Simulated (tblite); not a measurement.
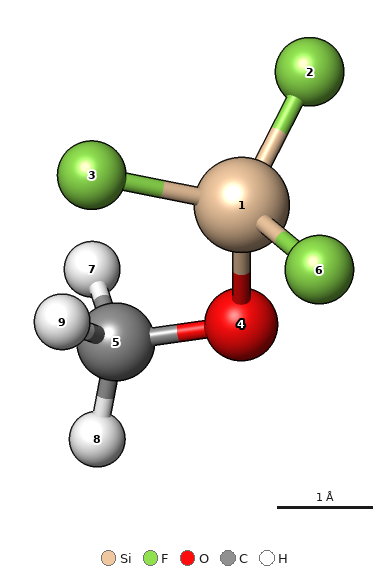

Fig. 1: The structure as given in the input (ball-and-stick view, seen at a tilt; atoms are numbered from 1 in the order of the input). Bond lengths as drawn: C–H 1.10 to 1.13 Å, C–O 1.38 Å, F–Si 1.66 to 1.71 Å and O–Si 1.73 Å.

**Run report: CH₃F₃OSi, geometry relaxation**

System: CH₃F₃OSi, SMILES CO[Si](F)(F)F.
Method: GFN2-xTB geometry optimisation, gas phase (tblite 0.8.0).

The program's output:
```
step      E/eV     max force
  0    -648.48518    4.240
  1    -649.12066    2.363
  2    -649.45927    2.781
  3    -649.58622    1.069
  4    -649.63427    0.921
  5    -649.74388    1.395
  6    -649.79573    1.211
  7    -649.85636    0.438
  8    -649.87525    0.438
  9    -649.90168    0.598
 10    -649.93010    0.771
 11    -649.95705    0.646
 12    -649.97671    0.287
 13    -649.98755    0.257
 14    -649.99533    0.312
 15    -650.00261    0.261
 16    -650.00638    0.149
 17    -650.00877    0.139
 18    -650.01143    0.190
 19    -650.01463    0.222
 20    -650.01789    0.164
 21    -650.02084    0.157
 22    -650.02343    0.147
 23    -650.02549    0.128
 24    -650.02661    0.101
 25    -650.02707    0.065
 26    -650.02736    0.042
 27    -650.02756    0.038
 28    -650.02769    0.027
 29    -650.02778    0.035
 30    -650.02790    0.040
 31    -650.02811    0.059
 32    -650.02847    0.074
 33    -650.02899    0.077
 34    -650.02959    0.079
 35    -650.03028    0.085
 36    -650.03127    0.138
 37    -650.03274    0.190
 38    -650.03455    0.171
 39    -650.03655    0.145
 40    -650.03818    0.157
 41    -650.04015    0.228
 42    -650.04260    0.209
 43    -650.04611    0.131
 44    -650.04739    0.077
 45    -650.04813    0.084
 46    -650.04853    0.068
 47    -650.04937    0.051
 48    -650.04992    0.053
 49    -650.05029    0.033
 50    -650.05042    0.031
 51    -650.05050    0.024
 52    -650.05061    0.025
 53    -650.05074    0.030
 54    -650.05083    0.021
 55    -650.05087    0.018
 56    -650.05091    0.016
 57    -650.05094    0.016
 58    -650.05097    0.015
 59    -650.05099    0.011
 60    -650.05100    0.010
 61    -650.05101    0.009
 62    -650.05102    0.010
 63    -650.05104    0.012
 64    -650.05107    0.016
 65    -650.05111    0.027
 66    -650.05120    0.040
 67    -650.05136    0.055
 68    -650.05162    0.067
 69    -650.05197    0.063
 70    -650.05240    0.043
 71    -650.05271    0.029
 72    -650.05292    0.031
 73    -650.05309    0.028
 74    -650.05318    0.040
 75    -650.05313    0.062
 76    -650.05330    0.010
 77    -650.05331    0.010
 78    -650.05332    0.007
```

Trajectory as extended XYZ (Å, eV, eV/Å), 27 frames, from step=0 to step=78:
```
9
Properties=species:S:1:pos:R:3:forces:R:3 step=0 energy=-648.48518
Si    1.1950   -0.0221   -0.1008    0.0620  -0.6980  -1.5490
F     2.1127    1.3657   -0.0426   -1.3420  -2.2190   0.0330
F     0.8551   -0.5580    1.4635    1.2300   0.9630  -2.4230
O    -0.2826    0.1878   -0.9824    4.1200  -0.2590   0.9700
C    -1.3079    0.1055   -0.0576   -0.7520  -0.8520   1.7630
F     1.9934   -1.3091   -0.8957   -1.2380   2.4030   1.5900
H    -1.4092    1.0910    0.4197   -0.4750  -0.3390  -0.0040
H    -2.2509   -0.2452   -0.5067    0.4940   0.2570   0.0290
H    -0.9110   -0.6415    0.6955   -2.0990   0.7430  -0.4090
9
Properties=species:S:1:pos:R:3:forces:R:3 step=3 energy=-649.58622
Si    1.2042   -0.0386   -0.1396   -0.0930  -0.2980  -0.3490
F     2.0619    1.2742   -0.0418    0.2580   0.0740   0.0220
F     0.9152   -0.5157    1.3552    0.5780   0.1320  -0.2190
O    -0.1743    0.1764   -0.9202   -0.3750  -0.0440   0.5350
C    -1.3121    0.0944   -0.0288    0.2150   0.1360  -0.2760
F     1.9618   -1.2291   -0.8417    0.3260   0.0650   0.0400
H    -1.4322    1.0754    0.4208   -0.2830  -0.0050   0.0800
H    -2.2273   -0.2343   -0.5143    0.2680   0.1270  -0.3890
H    -1.0026   -0.6286    0.7033   -0.8940  -0.1870   0.5560
9
Properties=species:S:1:pos:R:3:forces:R:3 step=6 energy=-649.79573
Si    1.2150   -0.0504   -0.1809    0.3360   0.0510  -0.0980
F     2.0842    1.2562   -0.0432    0.1780   0.0930  -0.2080
F     1.0132   -0.4939    1.3169    0.1630  -0.1960   0.4870
O    -0.2011    0.1702   -0.8625    0.5000  -0.1020  -0.2860
C    -1.3138    0.1001   -0.0239   -0.8160  -0.3210   0.8350
F     2.0212   -1.2264   -0.8424    0.2010   0.0050  -0.2180
H    -1.4809    1.0717    0.4323   -0.1770   0.1060   0.0540
H    -2.1852   -0.2117   -0.5805   -0.1720   0.0620  -0.3770
H    -1.1581   -0.6417    0.7770   -0.2130   0.3020  -0.1880
9
Properties=species:S:1:pos:R:3:forces:R:3 step=9 energy=-649.90168
Si    1.2575   -0.0617   -0.1932    0.0040  -0.0860   0.3750
F     2.1257    1.2535   -0.0772    0.0410  -0.0370  -0.2740
F     1.1158   -0.4975    1.3270    0.1100  -0.1200   0.0930
O    -0.1970    0.1449   -0.8066   -0.0900  -0.1840   0.5260
C    -1.3809    0.0913    0.0149    0.2490   0.2200  -0.4970
F     2.0917   -1.2182   -0.8728   -0.0750   0.2480  -0.1120
H    -1.5436    1.0792    0.4466   -0.1180  -0.0390  -0.0890
H    -2.1763   -0.1853   -0.6692   -0.1980   0.0440   0.0890
H    -1.2984   -0.6319    0.8235    0.0780  -0.0470  -0.1110
9
Properties=species:S:1:pos:R:3:forces:R:3 step=12 energy=-649.97671
Si    1.2983   -0.0763   -0.1380   -0.2330  -0.0410   0.0120
F     2.1637    1.2471   -0.1568   -0.0830  -0.1080  -0.0580
F     1.2059   -0.5319    1.3767    0.2160  -0.0630   0.1300
O    -0.1800    0.0944   -0.7019   -0.0490   0.0750   0.0010
C    -1.4247    0.1006   -0.0017    0.2870   0.0100   0.0010
F     2.1290   -1.1699   -0.9221   -0.1800   0.2100   0.0570
H    -1.6092    1.0845    0.4398    0.0230  -0.0240  -0.2360
H    -2.2091   -0.1573   -0.7201    0.1890   0.0470   0.1740
H    -1.3793   -0.6172    0.8169   -0.1710  -0.1060  -0.0820
9
Properties=species:S:1:pos:R:3:forces:R:3 step=15 energy=-650.00261
Si    1.2955   -0.0836   -0.1094    0.0520   0.0460   0.0980
F     2.1679    1.2299   -0.1943   -0.0740   0.0630   0.0490
F     1.2769   -0.5498    1.4046    0.1410  -0.0200   0.0560
O    -0.1777    0.0832   -0.6613    0.0220   0.0530  -0.1510
C    -1.4230    0.1025   -0.0027   -0.2100  -0.0690   0.1390
F     2.1284   -1.1314   -0.9382   -0.0810  -0.1010  -0.0590
H    -1.6338    1.0872    0.4126    0.1160   0.1120  -0.0290
H    -2.1968   -0.1404   -0.7289    0.0500  -0.0580  -0.0850
H    -1.4430   -0.6236    0.8105   -0.0150  -0.0270  -0.0170
9
Properties=species:S:1:pos:R:3:forces:R:3 step=18 energy=-650.01143
Si    1.2963   -0.0846   -0.0956    0.0070  -0.0200  -0.0350
F     2.1611    1.2324   -0.1994   -0.0650   0.0710   0.0720
F     1.3217   -0.5567    1.4180    0.0740   0.0190  -0.0470
O    -0.1782    0.0841   -0.6546   -0.0120  -0.0570   0.1740
C    -1.4353    0.1005    0.0045    0.0980   0.0670  -0.1490
F     2.1170   -1.1279   -0.9475   -0.1150  -0.0500   0.0100
H    -1.6303    1.0983    0.4001    0.0320  -0.0260   0.0270
H    -2.1861   -0.1411   -0.7435   -0.0580  -0.0370  -0.0550
H    -1.4716   -0.6308    0.8110    0.0400   0.0330   0.0030
9
Properties=species:S:1:pos:R:3:forces:R:3 step=21 energy=-650.02084
Si    1.3024   -0.0855   -0.0787    0.0030  -0.0210  -0.0420
F     2.1388    1.2487   -0.1935   -0.0210   0.0350   0.0570
F     1.3882   -0.5638    1.4297    0.0360   0.0240  -0.0380
O    -0.1741    0.0744   -0.6243    0.0190  -0.0810   0.0150
C    -1.4437    0.1041   -0.0048    0.0550  -0.0340  -0.0090
F     2.0806   -1.1351   -0.9605   -0.0260  -0.0300   0.0030
H    -1.6197    1.1082    0.3886   -0.1110  -0.1090  -0.0190
H    -2.1837   -0.1478   -0.7685    0.0670   0.0940   0.0810
H    -1.4941   -0.6289    0.8049   -0.0220   0.1210  -0.0480
9
Properties=species:S:1:pos:R:3:forces:R:3 step=24 energy=-650.02661
Si    1.3163   -0.0906   -0.0683    0.0190   0.0090   0.0160
F     2.1264    1.2592   -0.1927   -0.0070   0.0170   0.0270
F     1.4707   -0.5671    1.4337    0.0140   0.0020   0.0090
O    -0.1692    0.0495   -0.5809    0.0080  -0.0560  -0.0830
C    -1.4527    0.1041   -0.0096   -0.0360  -0.0010   0.0560
F     2.0646   -1.1375   -0.9768    0.0180  -0.0260  -0.0230
H    -1.6413    1.1051    0.3778   -0.0440   0.0450  -0.0200
H    -2.1709   -0.1343   -0.7951    0.0210   0.0300   0.0220
H    -1.5493   -0.6143    0.8048    0.0080  -0.0200  -0.0050
9
Properties=species:S:1:pos:R:3:forces:R:3 step=27 energy=-650.02756
Si    1.3173   -0.0908   -0.0696   -0.0080  -0.0090  -0.0100
F     2.1228    1.2631   -0.1859   -0.0110  -0.0060   0.0120
F     1.4764   -0.5656    1.4327    0.0040   0.0010   0.0000
O    -0.1694    0.0426   -0.5861   -0.0070  -0.0290   0.0150
C    -1.4526    0.1048   -0.0071    0.0260   0.0170  -0.0220
F     2.0624   -1.1418   -0.9781    0.0070   0.0230   0.0030
H    -1.6450    1.1078    0.3755    0.0140   0.0150  -0.0090
H    -2.1678   -0.1312   -0.7937   -0.0350   0.0020  -0.0040
H    -1.5496   -0.6147    0.8052    0.0120  -0.0120   0.0160
9
Properties=species:S:1:pos:R:3:forces:R:3 step=30 energy=-650.02790
Si    1.3164   -0.0914   -0.0694   -0.0070  -0.0040   0.0050
F     2.1193    1.2643   -0.1816   -0.0070  -0.0020   0.0090
F     1.4755   -0.5656    1.4333    0.0010   0.0010  -0.0060
O    -0.1695    0.0364   -0.5890   -0.0080  -0.0070  -0.0090
C    -1.4506    0.1061   -0.0084   -0.0250  -0.0220   0.0080
F     2.0615   -1.1409   -0.9786    0.0230   0.0120  -0.0070
H    -1.6426    1.1105    0.3730    0.0360  -0.0140  -0.0100
H    -2.1719   -0.1302   -0.7911    0.0030   0.0050   0.0100
H    -1.5435   -0.6150    0.8046   -0.0150   0.0310   0.0010
9
Properties=species:S:1:pos:R:3:forces:R:3 step=33 energy=-650.02899
Si    1.3139   -0.0975   -0.0674    0.0150   0.0190   0.0100
F     2.1051    1.2659   -0.1668   -0.0100   0.0380  -0.0110
F     1.4974   -0.5660    1.4336   -0.0300  -0.0280   0.0130
O    -0.1737    0.0052   -0.5868    0.0190  -0.0160  -0.0520
C    -1.4536    0.1053   -0.0113   -0.0410  -0.0090   0.0400
F     2.0698   -1.1286   -0.9868    0.0230  -0.0150  -0.0260
H    -1.6286    1.1167    0.3587    0.0400  -0.0010   0.0150
H    -2.1832   -0.1210   -0.7904    0.0490  -0.0290   0.0240
H    -1.5525   -0.6059    0.8102   -0.0640   0.0400  -0.0130
9
Properties=species:S:1:pos:R:3:forces:R:3 step=36 energy=-650.03127
Si    1.3088   -0.1067   -0.0698    0.0400   0.0050  -0.0200
F     2.0773    1.2731   -0.1386   -0.0520   0.0450  -0.0460
F     1.5202   -0.5693    1.4301   -0.0770  -0.0570  -0.0090
O    -0.1826   -0.0529   -0.5948    0.0350  -0.0560   0.0580
C    -1.4588    0.1033   -0.0118    0.1230   0.0550  -0.0310
F     2.0952   -1.1060   -1.0013   -0.0430   0.0270   0.0120
H    -1.5897    1.1273    0.3374    0.0020   0.0340   0.0260
H    -2.1972   -0.1113   -0.7833    0.0160  -0.0410  -0.0020
H    -1.5785   -0.5834    0.8250   -0.0430  -0.0130   0.0130
9
Properties=species:S:1:pos:R:3:forces:R:3 step=39 energy=-650.03655
Si    1.3106   -0.1124   -0.0692   -0.0310  -0.0170  -0.0200
F     2.0325    1.2945   -0.1194   -0.0640   0.0040  -0.0290
F     1.5254   -0.5886    1.4266   -0.0420  -0.0290  -0.0310
O    -0.1830   -0.1259   -0.5952   -0.0270  -0.0270   0.1400
C    -1.4499    0.1065   -0.0150    0.0500  -0.0070  -0.0010
F     2.1140   -1.0777   -1.0196   -0.0060   0.0250   0.0110
H    -1.5349    1.1407    0.3184   -0.0180   0.0290  -0.0640
H    -2.2030   -0.1123   -0.7709    0.0420   0.0780  -0.0730
H    -1.6171   -0.5506    0.8372    0.0970  -0.0560   0.0670
9
Properties=species:S:1:pos:R:3:forces:R:3 step=42 energy=-650.04260
Si    1.3135   -0.1231   -0.0586   -0.0560   0.0100  -0.0110
F     1.9681    1.3175   -0.1021   -0.0610  -0.0220  -0.0080
F     1.5687   -0.6141    1.4247    0.0040  -0.0180   0.0070
O    -0.1843   -0.2191   -0.5569   -0.0510   0.0530   0.0070
C    -1.4432    0.1081   -0.0191   -0.1610  -0.0270   0.1300
F     2.1203   -1.0425   -1.0462    0.0700  -0.0210  -0.0230
H    -1.4897    1.1593    0.2777    0.0400  -0.0850  -0.0600
H    -2.2032   -0.0932   -0.7778    0.1500   0.0500  -0.0390
H    -1.6557   -0.5187    0.8512    0.0640   0.0600  -0.0020
9
Properties=species:S:1:pos:R:3:forces:R:3 step=45 energy=-650.04813
Si    1.3091   -0.1356   -0.0555   -0.0080  -0.0230   0.0050
F     1.8953    1.3356   -0.0849   -0.0680  -0.0480  -0.0130
F     1.6141   -0.6391    1.4143    0.0240  -0.0080   0.0090
O    -0.1948   -0.3022   -0.5135   -0.0040   0.0240  -0.0110
C    -1.4472    0.1057   -0.0117    0.0490   0.0150  -0.0130
F     2.1383   -1.0059   -1.0705    0.0190   0.0140   0.0100
H    -1.4330    1.1673    0.2345   -0.0280  -0.0010   0.0530
H    -2.1836   -0.0728   -0.7942   -0.0040  -0.0320  -0.0140
H    -1.7036   -0.4788    0.8744    0.0200   0.0600  -0.0250
9
Properties=species:S:1:pos:R:3:forces:R:3 step=48 energy=-650.04992
Si    1.3081   -0.1458   -0.0487    0.0070  -0.0500   0.0160
F     1.8512    1.3404   -0.0806   -0.0190   0.0050   0.0050
F     1.6470   -0.6526    1.4134    0.0080   0.0080  -0.0350
O    -0.1960   -0.3336   -0.4945   -0.0170   0.0090   0.0100
C    -1.4438    0.1084   -0.0142   -0.0110   0.0140  -0.0300
F     2.1416   -0.9907   -1.0813    0.0240   0.0020   0.0180
H    -1.4142    1.1709    0.2248   -0.0130   0.0310  -0.0090
H    -2.1732   -0.0715   -0.8040   -0.0020   0.0070   0.0130
H    -1.7260   -0.4512    0.8780    0.0250  -0.0250   0.0130
9
Properties=species:S:1:pos:R:3:forces:R:3 step=51 energy=-650.05050
Si    1.3037   -0.1543   -0.0483    0.0170   0.0050  -0.0030
F     1.8244    1.3404   -0.0715   -0.0140   0.0120  -0.0020
F     1.6577   -0.6576    1.4102    0.0010  -0.0200  -0.0020
O    -0.2002   -0.3531   -0.4911    0.0090   0.0180  -0.0040
C    -1.4420    0.1108   -0.0156   -0.0060  -0.0020   0.0110
F     2.1500   -0.9808   -1.0844    0.0170  -0.0160   0.0050
H    -1.4007    1.1756    0.2146   -0.0030   0.0040  -0.0130
H    -2.1735   -0.0668   -0.8035   -0.0130  -0.0030   0.0160
H    -1.7248   -0.4401    0.8826   -0.0080   0.0020  -0.0080
9
Properties=species:S:1:pos:R:3:forces:R:3 step=54 energy=-650.05083
Si    1.3046   -0.1549   -0.0516    0.0000   0.0160   0.0040
F     1.8245    1.3404   -0.0720    0.0000   0.0010  -0.0020
F     1.6466   -0.6599    1.4094    0.0050  -0.0160  -0.0060
O    -0.1993   -0.3426   -0.5006    0.0010   0.0040  -0.0090
C    -1.4413    0.1127   -0.0149    0.0070  -0.0200  -0.0010
F     2.1576   -0.9856   -1.0793   -0.0040  -0.0010   0.0110
H    -1.4040    1.1776    0.2157   -0.0070  -0.0070  -0.0020
H    -2.1786   -0.0692   -0.7960   -0.0050   0.0040  -0.0060
H    -1.7156   -0.4443    0.8822    0.0030   0.0180   0.0100
9
Properties=species:S:1:pos:R:3:forces:R:3 step=57 energy=-650.05094
Si    1.3048   -0.1545   -0.0517   -0.0060  -0.0030   0.0030
F     1.8193    1.3424   -0.0708    0.0110   0.0050   0.0000
F     1.6485   -0.6639    1.4074    0.0030  -0.0080  -0.0030
O    -0.1988   -0.3425   -0.5018   -0.0040  -0.0040  -0.0030
C    -1.4404    0.1121   -0.0153   -0.0050   0.0140  -0.0060
F     2.1587   -0.9869   -1.0773   -0.0040   0.0090   0.0070
H    -1.4040    1.1775    0.2142    0.0000  -0.0030  -0.0070
H    -2.1790   -0.0691   -0.7955    0.0000  -0.0060  -0.0010
H    -1.7145   -0.4408    0.8838    0.0050  -0.0030   0.0100
9
Properties=species:S:1:pos:R:3:forces:R:3 step=60 energy=-650.05100
Si    1.3032   -0.1539   -0.0517    0.0010  -0.0010  -0.0020
F     1.8201    1.3424   -0.0702    0.0030  -0.0020   0.0040
F     1.6450   -0.6664    1.4067   -0.0020  -0.0020   0.0000
O    -0.1994   -0.3414   -0.5060    0.0000   0.0000   0.0010
C    -1.4402    0.1123   -0.0157   -0.0020  -0.0010   0.0020
F     2.1601   -0.9858   -1.0748    0.0000   0.0020  -0.0040
H    -1.4031    1.1774    0.2125   -0.0050   0.0080  -0.0020
H    -2.1817   -0.0700   -0.7931    0.0040  -0.0090   0.0010
H    -1.7095   -0.4406    0.8853    0.0010   0.0050   0.0000
9
Properties=species:S:1:pos:R:3:forces:R:3 step=63 energy=-650.05104
Si    1.3031   -0.1534   -0.0520    0.0030   0.0060   0.0030
F     1.8250    1.3413   -0.0712   -0.0020  -0.0070   0.0090
F     1.6409   -0.6682    1.4067   -0.0030   0.0030  -0.0040
O    -0.1993   -0.3370   -0.5085    0.0030   0.0070   0.0070
C    -1.4408    0.1129   -0.0155    0.0060  -0.0060   0.0000
F     2.1613   -0.9857   -1.0736   -0.0010  -0.0040  -0.0090
H    -1.4074    1.1785    0.2128   -0.0030  -0.0020  -0.0080
H    -2.1821   -0.0733   -0.7918   -0.0030  -0.0030   0.0020
H    -1.7062   -0.4410    0.8860    0.0000   0.0060   0.0010
9
Properties=species:S:1:pos:R:3:forces:R:3 step=66 energy=-650.05120
Si    1.3041   -0.1524   -0.0516    0.0110  -0.0130  -0.0060
F     1.8294    1.3409   -0.0644    0.0010  -0.0030   0.0080
F     1.6423   -0.6770    1.4032   -0.0030   0.0060   0.0050
O    -0.1987   -0.3312   -0.5081    0.0030   0.0160   0.0090
C    -1.4419    0.1141   -0.0159    0.0090   0.0160   0.0000
F     2.1604   -0.9848   -1.0754   -0.0110   0.0100  -0.0040
H    -1.4177    1.1827    0.2043    0.0090  -0.0310  -0.0240
H    -2.1817   -0.0850   -0.7904   -0.0150   0.0020   0.0100
H    -1.7014   -0.4331    0.8912   -0.0050  -0.0020   0.0010
9
Properties=species:S:1:pos:R:3:forces:R:3 step=69 energy=-650.05197
Si    1.3052   -0.1539   -0.0479    0.0220  -0.0410  -0.0210
F     1.8281    1.3396   -0.0159    0.0000   0.0040  -0.0060
F     1.6539   -0.7217    1.3873   -0.0060   0.0000   0.0380
O    -0.1983   -0.3279   -0.5024    0.0010   0.0170  -0.0110
C    -1.4438    0.1195   -0.0199   -0.0120   0.0110   0.0130
F     2.1581   -0.9627   -1.0941   -0.0190   0.0330  -0.0020
H    -1.4358    1.1998    0.1405    0.0040  -0.0580  -0.0220
H    -2.1890   -0.1363   -0.7740    0.0110   0.0180   0.0320
H    -1.6837   -0.3823    0.9194   -0.0010   0.0180  -0.0210
9
Properties=species:S:1:pos:R:3:forces:R:3 step=72 energy=-650.05292
Si    1.3034   -0.1619   -0.0437    0.0000   0.0030   0.0070
F     1.8183    1.3332    0.0351   -0.0070  -0.0020  -0.0010
F     1.6506   -0.7701    1.3757   -0.0060   0.0000   0.0150
O    -0.1991   -0.3334   -0.5038    0.0060  -0.0020  -0.0180
C    -1.4418    0.1246   -0.0238   -0.0140  -0.0280  -0.0020
F     2.1638   -0.9232   -1.1172    0.0020  -0.0060  -0.0180
H    -1.4406    1.2111    0.0661   -0.0150   0.0010   0.0080
H    -2.2006   -0.1848   -0.7432    0.0270   0.0130   0.0050
H    -1.6594   -0.3212    0.9478    0.0070   0.0200   0.0030
9
Properties=species:S:1:pos:R:3:forces:R:3 step=75 energy=-650.05313
Si    1.3028   -0.1633   -0.0455   -0.0370   0.0140   0.0090
F     1.8383    1.3212    0.0755    0.0030   0.0150   0.0050
F     1.6140   -0.8078    1.3664    0.0020  -0.0040   0.0070
O    -0.1956   -0.3017   -0.5312    0.0030   0.0040   0.0060
C    -1.4390    0.1284   -0.0262    0.0260   0.0000  -0.0240
F     2.1669   -0.9056   -1.1283    0.0200  -0.0250  -0.0260
H    -1.4777    1.2161    0.0173    0.0100   0.0470  -0.0030
H    -2.2070   -0.2369   -0.7055   -0.0190  -0.0210  -0.0280
H    -1.6081   -0.2762    0.9703   -0.0070  -0.0300   0.0530
9
Properties=species:S:1:pos:R:3:forces:R:3 step=78 energy=-650.05332
Si    1.3030   -0.1627   -0.0448    0.0000  -0.0020   0.0000
F     1.8328    1.3248    0.0699   -0.0010   0.0010   0.0000
F     1.6249   -0.8022    1.3670   -0.0010   0.0010   0.0050
O    -0.1965   -0.3089   -0.5235    0.0030   0.0000  -0.0040
C    -1.4400    0.1280   -0.0259    0.0020  -0.0010  -0.0010
F     2.1655   -0.9094   -1.1273   -0.0010   0.0000  -0.0040
H    -1.4698    1.2170    0.0242    0.0000   0.0010   0.0000
H    -2.2053   -0.2288   -0.7143    0.0000   0.0010  -0.0040
H    -1.6200   -0.2837    0.9676    0.0000  -0.0010   0.0070
```

This output came from the following input.

Input:
```
{"job": {"kind": "relax", "xc": "GFN2-xTB", "basis": "xTB"}, "charge": 0, "multiplicity": 1}
Si     1.195035    -0.022099    -0.100783
F      2.112727     1.365719    -0.042571
F      0.855094    -0.557951     1.463475
O     -0.282641     0.187836    -0.982391
C     -1.307935     0.105501    -0.057600
F      1.993408    -1.309149    -0.895736
H     -1.409236     1.091003     0.419734
H     -2.250915    -0.245242    -0.506734
H     -0.910969    -0.641477     0.695523
```

The first line tells a small driver script what to run in tblite; the rest is the geometry in Å.

Launch command:
```bash
OMP_NUM_THREADS=1 python <driver script> task.json out
```

Key numbers:

| quantity | value |
| --- | --- |
| outcome | converged |
| total energy | −650.0533 eV |
| hardware | 1 CPU thread, shared host |
| wall time | 0.91 s |
| peak memory | 0.18 GiB |

Hardware used: one thread of Arm Neoverse V1. The machine was shared with other jobs.
